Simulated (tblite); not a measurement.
**Run report: C₂H₁₀O₂Si₂, geometry relaxation (part 1 of 2)**

System: C₂H₁₀O₂Si₂, SMILES C[Si](C)(O)O[SiH3].
Method: GFN2-xTB geometry optimisation, gas phase (tblite 0.8.0).

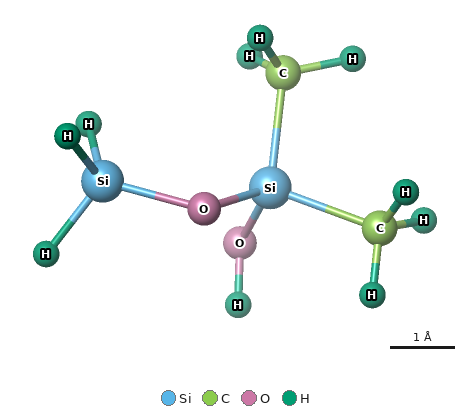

**Figure 1.** The structure as given in the input (ball-and-stick view, seen at a tilt). Bond lengths as drawn: C–H 1.09 to 1.13 Å, C–Si 1.86 to 1.88 Å, H–O 1.02 Å, H–Si 1.46 to 1.49 Å and O–Si 1.68 to 1.72 Å.

## Summary

```tsv
quantity	value
outcome	converged
total energy	−574.6802 eV
hardware	1 CPU thread, shared host
wall time	3.2 s
peak memory	0.18 GiB
```

## Input
```
{"job": {"kind": "relax", "xc": "GFN2-xTB", "basis": "xTB"}, "charge": 0, "multiplicity": 1}
Si    -0.382500     0.105215    -0.185242
C     -0.659193    -1.513680     0.681121
C     -1.900363     1.155104     0.192340
O      1.008343     0.931735     0.329794
Si     2.462456     0.167948    -0.002376
O     -0.378861    -0.085380    -1.891961
H     -0.448388    -2.364667    -0.019127
H     -1.753117    -1.607591     0.958599
H     -0.032847    -1.520057     1.577444
H     -2.016885     1.267267     1.295006
H     -2.822518     0.697115    -0.188214
H     -1.725507     2.133166    -0.262123
H      3.229050     0.820052    -1.067930
H      3.368752     0.180627     1.175081
H      2.337042    -1.235553    -0.371738
H     -0.278580     0.854592    -2.265303
```

The first line tells a small driver script what to run in tblite; the rest is the geometry in Å.

Launch command:
```bash
OMP_NUM_THREADS=1 python <driver script> task.json out
```

## Output
```
step      E/eV     max force
  0    -573.79109    2.740
  1    -574.07604    1.490
  2    -574.20299    0.933
  3    -574.27245    0.852
  4    -574.33567    0.463
  5    -574.36425    0.474
  6    -574.40760    0.489
  7    -574.42786    0.399
  8    -574.43967    0.297
  9    -574.44743    0.272
 10    -574.45744    0.311
 11    -574.46898    0.368
 12    -574.48017    0.318
 13    -574.49049    0.270
 14    -574.50170    0.262
 15    -574.51425    0.361
 16    -574.52565    0.319
 17    -574.53303    0.240
 18    -574.53936    0.245
 19    -574.54781    0.250
 20    -574.55769    0.324
 21    -574.56663    0.303
 22    -574.57321    0.195
 23    -574.57853    0.185
 24    -574.58404    0.186
 25    -574.59056    0.219
 26    -574.59722    0.201
 27    -574.60366    0.197
 28    -574.61095    0.262
 29    -574.61775    0.249
 30    -574.62297    0.327
 31    -574.62694    0.132
 32    -574.63005    0.151
 33    -574.63188    0.174
 34    -574.63524    0.157
 35    -574.63755    0.111
 36    -574.63969    0.097
 37    -574.64170    0.138
 38    -574.64385    0.143
 39    -574.64539    0.101
 40    -574.64630    0.084
 41    -574.64699    0.073
 42    -574.64780    0.075
 43    -574.64899    0.108
 44    -574.65081    0.113
 45    -574.65314    0.118
 46    -574.65527    0.092
 47    -574.65665    0.085
 48    -574.65753    0.080
 49    -574.65832    0.066
 50    -574.65949    0.075
 51    -574.66096    0.098
 52    -574.66247    0.106
 53    -574.66380    0.097
 54    -574.66491    0.071
 55    -574.66573    0.076
 56    -574.66647    0.103
 57    -574.66723    0.081
 58    -574.66807    0.092
 59    -574.66887    0.065
 60    -574.66949    0.049
 61    -574.66996    0.058
 62    -574.67034    0.051
 63    -574.67072    0.056
 64    -574.67110    0.057
 65    -574.67143    0.041
 66    -574.67165    0.032
 67    -574.67181    0.034
 68    -574.67200    0.033
 69    -574.67223    0.035
 70    -574.67245    0.033
 71    -574.67263    0.027
 72    -574.67280    0.035
 73    -574.67302    0.039
 74    -574.67332    0.042
 75    -574.67366    0.033
 76    -574.67383    0.028
 77    -574.67393    0.032
 78    -574.67402    0.039
 79    -574.67415    0.036
 80    -574.67429    0.030
 81    -574.67443    0.037
 82    -574.67456    0.046
 83    -574.67475    0.048
 84    -574.67491    0.038
 85    -574.67508    0.040
 86    -574.67524    0.047
 87    -574.67543    0.050
 88    -574.67568    0.068
 89    -574.67602    0.072
 90    -574.67639    0.058
 91    -574.67665    0.065
 92    -574.67594    0.109
 93    -574.67695    0.033
 94    -574.67701    0.021
 95    -574.67711    0.019
 96    -574.67715    0.018
 97    -574.67723    0.024
 98    -574.67728    0.020
 99    -574.67733    0.019
100    -574.67738    0.018
101    -574.67745    0.023
102    -574.67753    0.028
103    -574.67761    0.023
104    -574.67769    0.025
105    -574.67777    0.021
106    -574.67785    0.024
107    -574.67793    0.027
108    -574.67800    0.029
109    -574.67806    0.025
110    -574.67811    0.019
111    -574.67818    0.026
112    -574.67826    0.027
113    -574.67835    0.023
114    -574.67844    0.018
115    -574.67849    0.014
116    -574.67852    0.015
117    -574.67856    0.019
118    -574.67861    0.022
119    -574.67870    0.024
120    -574.67880    0.023
121    -574.67886    0.017
122    -574.67891    0.016
123    -574.67894    0.013
124    -574.67899    0.017
125    -574.67903    0.014
126    -574.67905    0.012
127    -574.67906    0.010
128    -574.67907    0.009
129    -574.67910    0.010
130    -574.67912    0.011
131    -574.67913    0.010
132    -574.67914    0.010
133    -574.67916    0.009
134    -574.67918    0.011
135    -574.67920    0.014
136    -574.67922    0.019
137    -574.67925    0.021
138    -574.67929    0.021
139    -574.67935    0.022
140    -574.67943    0.025
141    -574.67953    0.028
142    -574.67963    0.030
143    -574.67973    0.031
144    -574.67981    0.024
145    -574.67987    0.025
146    -574.67993    0.019
147    -574.68000    0.021
148    -574.68005    0.020
149    -574.68009    0.016
150    -574.68011    0.013
151    -574.68013    0.018
152    -574.68015    0.013
153    -574.68016    0.006
```

## Trajectory as extended XYZ (Å, eV, eV/Å), 27 frames, from step=0 to step=153
```
16
Properties=species:S:1:pos:R:3:forces:R:3 step=0 energy=-573.79109
Si   -0.3825    0.1052   -0.1852    0.0060   0.8360  -1.5210
C    -0.6592   -1.5137    0.6811   -0.8380  -1.1780  -0.2770
C    -1.9004    1.1551    0.1923    0.0160   0.3750   0.7940
O     1.0083    0.9317    0.3298    0.2280  -1.6620  -0.9490
Si    2.4625    0.1679   -0.0024    0.3960   0.4810   0.5640
O    -0.3789   -0.0854   -1.8920    0.5230   2.4270   1.1600
H    -0.4484   -2.3647   -0.0191    0.0210   0.6520   1.0110
H    -1.7531   -1.6076    0.9586    1.3800   0.0400  -0.1300
H    -0.0328   -1.5201    1.5774   -0.3060  -0.5120  -0.2790
H    -2.0169    1.2673    1.2950   -0.0030   0.1470  -0.9300
H    -2.8225    0.6971   -0.1882    0.4930   0.3230   0.0440
H    -1.7255    2.1332   -0.2621   -0.5320  -0.0710   0.2750
H     3.2290    0.8201   -1.0679   -0.3740   0.1980  -0.0580
H     3.3688    0.1806    1.1751   -0.5710   0.1790  -0.0730
H     2.3370   -1.2356   -0.3717   -0.2270  -0.0590  -0.0320
H    -0.2786    0.8546   -2.2653   -0.2120  -2.1750   0.4010
16
Properties=species:S:1:pos:R:3:forces:R:3 step=6 energy=-574.40760
Si   -0.4093    0.1318   -0.1924    0.1400   0.0530  -0.4660
C    -0.6646   -1.5253    0.6514   -0.1330  -0.3650   0.1430
C    -1.8877    1.2138    0.2209   -0.0680   0.1520   0.1090
O     1.0469    0.7489    0.2354    0.1020   0.1750   0.2370
Si    2.5374    0.1422   -0.0029    0.0920   0.0860   0.1420
O    -0.3371   -0.0259   -1.8211   -0.1380   0.0720  -0.1380
H    -0.4174   -2.3825    0.0373   -0.0170   0.0210  -0.1320
H    -1.6976   -1.6247    0.9676   -0.0610  -0.1120  -0.0590
H    -0.0598   -1.5946    1.5450    0.1520   0.0320   0.1310
H    -2.0317    1.3172    1.2885   -0.0440   0.1280   0.0090
H    -2.7693    0.7311   -0.1904   -0.0090   0.0470   0.0420
H    -1.8144    2.1955   -0.2266   -0.0330   0.1730   0.0740
H     3.1675    0.8783   -1.0902   -0.0060   0.1370  -0.0610
H     3.2998    0.2325    1.2429   -0.1700   0.1140   0.0110
H     2.3215   -1.2358   -0.3740    0.1830  -0.4080  -0.1160
H    -0.2773    0.7832   -2.3359    0.0110  -0.3040   0.0740
16
Properties=species:S:1:pos:R:3:forces:R:3 step=12 energy=-574.48017
Si   -0.4066    0.1327   -0.2115   -0.1860  -0.0070   0.1990
C    -0.6645   -1.5451    0.6495   -0.0280   0.0080  -0.0640
C    -1.8675    1.2588    0.2317   -0.1210   0.0950   0.0570
O     1.0544    0.7207    0.2595   -0.0750  -0.0970  -0.1170
Si    2.5466    0.1213   -0.0028   -0.0290  -0.0810  -0.1080
O    -0.3812   -0.0598   -1.8331   -0.0240  -0.0930   0.0100
H    -0.4179   -2.3864    0.0129    0.1020   0.0070  -0.0810
H    -1.6973   -1.6821    0.9525   -0.0260   0.0500   0.0160
H    -0.0473   -1.6092    1.5431   -0.0310   0.0100  -0.0810
H    -2.0380    1.3740    1.2925    0.1470  -0.0590   0.1760
H    -2.7542    0.7763   -0.1664   -0.0630  -0.0060  -0.0610
H    -1.8416    2.2592   -0.1834    0.1940   0.0340  -0.1180
H     3.1372    0.9198   -1.0865   -0.0480  -0.0750   0.0890
H     3.2279    0.2900    1.2729    0.0160   0.0150   0.0470
H     2.4214   -1.2980   -0.3948    0.1590   0.2670   0.0680
H    -0.2646    0.7138   -2.3808    0.0120  -0.0670  -0.0300
16
Properties=species:S:1:pos:R:3:forces:R:3 step=18 energy=-574.53936
Si   -0.4722    0.1279   -0.2047    0.0330  -0.1160   0.0540
C    -0.6831   -1.5667    0.6198    0.0000   0.0590  -0.0120
C    -1.8707    1.3218    0.2643    0.1350  -0.1160  -0.0560
O     1.0160    0.6549    0.2357    0.0090  -0.0030  -0.0820
Si    2.5321    0.1190    0.0098    0.0590   0.0670  -0.0430
O    -0.4609   -0.1271   -1.8146   -0.0940  -0.1120  -0.0720
H    -0.3872   -2.3669   -0.0516   -0.0530   0.0090   0.0360
H    -1.7059   -1.7408    0.9337   -0.0100  -0.0780  -0.0280
H    -0.0493   -1.6166    1.5018   -0.0540  -0.0550  -0.0310
H    -1.9837    1.4181    1.3396   -0.0280   0.0530  -0.1070
H    -2.7706    0.8614   -0.1395   -0.0640   0.1990   0.1270
H    -1.7751    2.3155   -0.1687    0.0320  -0.1110   0.0850
H     3.0977    0.9412   -1.0561    0.0260   0.0740  -0.0610
H     3.1495    0.3547    1.3016    0.0820   0.0060   0.1500
H     2.6192   -1.2890   -0.3969   -0.0900   0.0880   0.0740
H    -0.2488    0.5786   -2.4188    0.0130   0.0340  -0.0330
16
Properties=species:S:1:pos:R:3:forces:R:3 step=24 energy=-574.58404
Si   -0.5099    0.0855   -0.2211   -0.0260   0.0400  -0.1770
C    -0.7091   -1.5956    0.5993   -0.0170  -0.1510   0.0270
C    -1.8465    1.3371    0.2806    0.0240   0.0850   0.0450
O     0.9988    0.6063    0.1645   -0.0600   0.0560  -0.0400
Si    2.5555    0.1692    0.0279   -0.0240   0.1290   0.1320
O    -0.5590   -0.2028   -1.8324    0.0330   0.1400   0.0350
H    -0.3876   -2.3644   -0.0925   -0.0330  -0.1370   0.0050
H    -1.7244   -1.8149    0.9046   -0.0410  -0.0130  -0.0220
H    -0.0733   -1.6510    1.4741    0.0040  -0.0570   0.1010
H    -1.9314    1.4612    1.3540    0.0920  -0.0270   0.0410
H    -2.8174    1.0015   -0.0740    0.0760  -0.0560  -0.0430
H    -1.6734    2.3197   -0.1441    0.0580   0.0570  -0.0300
H     3.0876    0.9950   -1.0532    0.0760   0.1120   0.0240
H     3.1235    0.4023    1.3601   -0.0520   0.0530  -0.1360
H     2.7139   -1.2283   -0.3542   -0.0460  -0.1390   0.0030
H    -0.2402    0.4650   -2.4385   -0.0640  -0.0910   0.0360
16
Properties=species:S:1:pos:R:3:forces:R:3 step=30 energy=-574.62297
Si   -0.5546    0.0311   -0.2463    0.1030  -0.0660   0.0620
C    -0.7358   -1.6743    0.5820   -0.0440   0.0900  -0.0450
C    -1.7843    1.3761    0.3010    0.0670  -0.0590   0.0300
O     0.9607    0.5905    0.0557    0.0140   0.0190   0.0590
Si    2.5427    0.2485    0.0353    0.0710  -0.1610  -0.1270
O    -0.6636   -0.2375   -1.8510   -0.1810  -0.2590   0.0860
H    -0.4176   -2.4582   -0.0999    0.0560   0.0490   0.0350
H    -1.7596   -1.8987    0.8591   -0.0470   0.0580   0.0210
H    -0.1269   -1.7360    1.4818   -0.0490   0.0100  -0.0970
H    -1.8144    1.4887    1.3788    0.0370   0.0110   0.0260
H    -2.7877    1.1204   -0.0239    0.0060  -0.0320  -0.0270
H    -1.5411    2.3464   -0.1244    0.0380  -0.0440   0.0140
H     3.1231    1.1154   -1.0016   -0.0640  -0.0700   0.1090
H     3.0774    0.5042    1.3699   -0.0780   0.1070   0.0340
H     2.7467   -1.1757   -0.2813   -0.0190   0.1590  -0.0360
H    -0.2583    0.3451   -2.4799    0.0900   0.1870  -0.1430
16
Properties=species:S:1:pos:R:3:forces:R:3 step=36 energy=-574.63969
Si   -0.5603    0.0058   -0.2617   -0.0170  -0.0110   0.0820
C    -0.7622   -1.6930    0.5636    0.0440   0.0310   0.0240
C    -1.7408    1.3795    0.3182    0.0060  -0.0050  -0.0290
O     0.9525    0.5712    0.0273   -0.0070  -0.0610  -0.0310
Si    2.5407    0.2619    0.0406   -0.0240   0.0340  -0.0060
O    -0.7222   -0.2778   -1.8621    0.0220  -0.0300   0.0420
H    -0.4147   -2.4758   -0.1041   -0.0820   0.0050  -0.0400
H    -1.7883   -1.9133    0.8388    0.0110   0.0210  -0.0630
H    -0.1593   -1.7599    1.4631   -0.0130   0.0630   0.0660
H    -1.7500    1.5016    1.3965    0.0100  -0.0620  -0.0250
H    -2.7553    1.1627   -0.0038    0.0160  -0.0290   0.0470
H    -1.4688    2.3409   -0.1094    0.0450  -0.0180  -0.0080
H     3.1193    1.1533   -0.9626    0.0080   0.0080  -0.0610
H     3.0141    0.5860    1.3801   -0.0200   0.0120   0.0940
H     2.7819   -1.1439   -0.2804    0.0190  -0.0090  -0.0230
H    -0.2797    0.2869   -2.4887   -0.0190   0.0510  -0.0690
16
Properties=species:S:1:pos:R:3:forces:R:3 step=42 energy=-574.64780
Si   -0.5630   -0.0140   -0.2667    0.0140   0.0330  -0.0650
C    -0.7736   -1.7018    0.5617   -0.0300   0.0070  -0.0100
C    -1.7104    1.3753    0.3243   -0.0090  -0.0210   0.0020
O     0.9506    0.5474   -0.0007    0.0220   0.0040  -0.0070
Si    2.5436    0.2830    0.0477    0.0140   0.0570   0.0470
O    -0.7420   -0.3018   -1.8647    0.0510   0.0160  -0.0370
H    -0.4365   -2.4842   -0.1113    0.0210  -0.0190   0.0480
H    -1.8077   -1.9107    0.8095   -0.0210   0.0040   0.0290
H    -0.1874   -1.7581    1.4736   -0.0340  -0.0340  -0.0070
H    -1.7032    1.4853    1.4029    0.0170  -0.0030   0.0090
H    -2.7335    1.1795    0.0201   -0.0030   0.0140  -0.0040
H    -1.4091    2.3268   -0.1050   -0.0310   0.0070   0.0190
H     3.1203    1.1772   -0.9563    0.0070   0.0130  -0.0210
H     2.9657    0.6343    1.4045   -0.0160  -0.0390  -0.0350
H     2.8057   -1.1160   -0.2812    0.0610  -0.0320   0.0190
H    -0.3126    0.2637   -2.5030   -0.0640  -0.0050   0.0140
16
Properties=species:S:1:pos:R:3:forces:R:3 step=48 energy=-574.65753
Si   -0.5550   -0.0376   -0.2972   -0.0160  -0.0410  -0.0030
C    -0.8117   -1.7110    0.5560    0.0020  -0.0200   0.0020
C    -1.6653    1.3650    0.3342    0.0300   0.0070  -0.0040
O     0.9622    0.5178   -0.0526   -0.0400  -0.0190  -0.0310
Si    2.5597    0.3240    0.0526    0.0340  -0.0630  -0.0240
O    -0.7446   -0.3456   -1.8885   -0.0340  -0.0380   0.0010
H    -0.4624   -2.5151   -0.0837   -0.0050  -0.0100  -0.0130
H    -1.8559   -1.9018    0.7795   -0.0150   0.0290  -0.0320
H    -0.2620   -1.7739    1.4898    0.0110   0.0570   0.0010
H    -1.6154    1.4484    1.4150   -0.0300   0.0120  -0.0150
H    -2.7023    1.2123    0.0568   -0.0200  -0.0350   0.0100
H    -1.3505    2.3181   -0.0806   -0.0070   0.0310   0.0110
H     3.1262    1.2235   -0.9550    0.0070   0.0160   0.0530
H     2.8826    0.6783    1.4316    0.0760   0.0260   0.0040
H     2.9087   -1.0661   -0.2494    0.0260   0.0160   0.0210
H    -0.4075    0.2495   -2.5531   -0.0190   0.0340   0.0180
16
Properties=species:S:1:pos:R:3:forces:R:3 step=54 energy=-574.66491
Si   -0.5540   -0.0609   -0.3236    0.0340   0.0210   0.0360
C    -0.8381   -1.7178    0.5485   -0.0030   0.0310  -0.0040
C    -1.6332    1.3576    0.3358   -0.0250   0.0000   0.0150
O     0.9750    0.4721   -0.1071    0.0380  -0.0350   0.0070
Si    2.5742    0.3345    0.0590    0.0090   0.0290  -0.0070
O    -0.7591   -0.3847   -1.9092   -0.0520   0.0480   0.0020
H    -0.4824   -2.5424   -0.0619   -0.0170   0.0230   0.0170
H    -1.8932   -1.8789    0.7439    0.0170  -0.0370   0.0030
H    -0.3124   -1.7532    1.4978   -0.0230  -0.0010  -0.0100
H    -1.5731    1.4266    1.4168    0.0280  -0.0180   0.0250
H    -2.6781    1.2119    0.0837   -0.0190  -0.0050  -0.0500
H    -1.3238    2.3216   -0.0595   -0.0020  -0.0390  -0.0390
H     3.1332    1.2637   -0.9224    0.0180   0.0230   0.0000
H     2.8712    0.7168    1.4373    0.0170   0.0080   0.0230
H     2.9957   -1.0367   -0.2184    0.0040  -0.0410   0.0000
H    -0.4950    0.2557   -2.5654   -0.0220  -0.0080  -0.0160
16
Properties=species:S:1:pos:R:3:forces:R:3 step=60 energy=-574.66949
Si   -0.5468   -0.0750   -0.3376   -0.0060  -0.0100  -0.0080
C    -0.8634   -1.7192    0.5424   -0.0070  -0.0190   0.0110
C    -1.6078    1.3468    0.3419    0.0260  -0.0070  -0.0210
O     0.9991    0.4196   -0.1534    0.0050  -0.0150   0.0070
Si    2.5967    0.3512    0.0653    0.0150   0.0290   0.0310
O    -0.8037   -0.3927   -1.9166   -0.0200   0.0440  -0.0010
H    -0.5031   -2.5578   -0.0433    0.0430   0.0060  -0.0180
H    -1.9222   -1.8782    0.7137   -0.0240   0.0130   0.0100
H    -0.3638   -1.7423    1.5047    0.0050  -0.0210   0.0290
H    -1.5250    1.4054    1.4227   -0.0430   0.0170  -0.0190
H    -2.6566    1.2151    0.0921    0.0320  -0.0130   0.0250
H    -1.2901    2.3052   -0.0582   -0.0020   0.0150  -0.0070
H     3.1485    1.3113   -0.8921    0.0020  -0.0220  -0.0080
H     2.8607    0.7597    1.4474   -0.0250  -0.0290  -0.0260
H     3.0590   -1.0134   -0.1900    0.0100   0.0180   0.0000
H    -0.5746    0.2501   -2.5836   -0.0130  -0.0070  -0.0050
16
Properties=species:S:1:pos:R:3:forces:R:3 step=66 energy=-574.67165
Si   -0.5452   -0.0818   -0.3422   -0.0060   0.0000  -0.0020
C    -0.8738   -1.7231    0.5420    0.0070   0.0010   0.0070
C    -1.5911    1.3486    0.3423    0.0010  -0.0070   0.0080
O     1.0115    0.3809   -0.1722    0.0010   0.0050  -0.0110
Si    2.6069    0.3601    0.0711   -0.0080  -0.0180  -0.0040
O    -0.8352   -0.3875   -1.9176   -0.0120  -0.0190   0.0190
H    -0.4989   -2.5585   -0.0401   -0.0040  -0.0040   0.0040
H    -1.9355   -1.8799    0.7010    0.0050  -0.0100  -0.0240
H    -0.3889   -1.7482    1.5125    0.0110   0.0020   0.0030
H    -1.5134    1.4074    1.4229    0.0120   0.0210   0.0070
H    -2.6413    1.2139    0.1011    0.0170   0.0130  -0.0240
H    -1.2740    2.3075   -0.0583   -0.0170  -0.0130  -0.0040
H     3.1532    1.3253   -0.8836   -0.0030  -0.0010  -0.0070
H     2.8395    0.7734    1.4552   -0.0130  -0.0120   0.0020
H     3.1063   -0.9929   -0.1787    0.0050   0.0160   0.0070
H    -0.6132    0.2406   -2.6000    0.0040   0.0250   0.0170
```

Hardware used: one thread of Arm Neoverse V2. The machine was shared with other jobs.
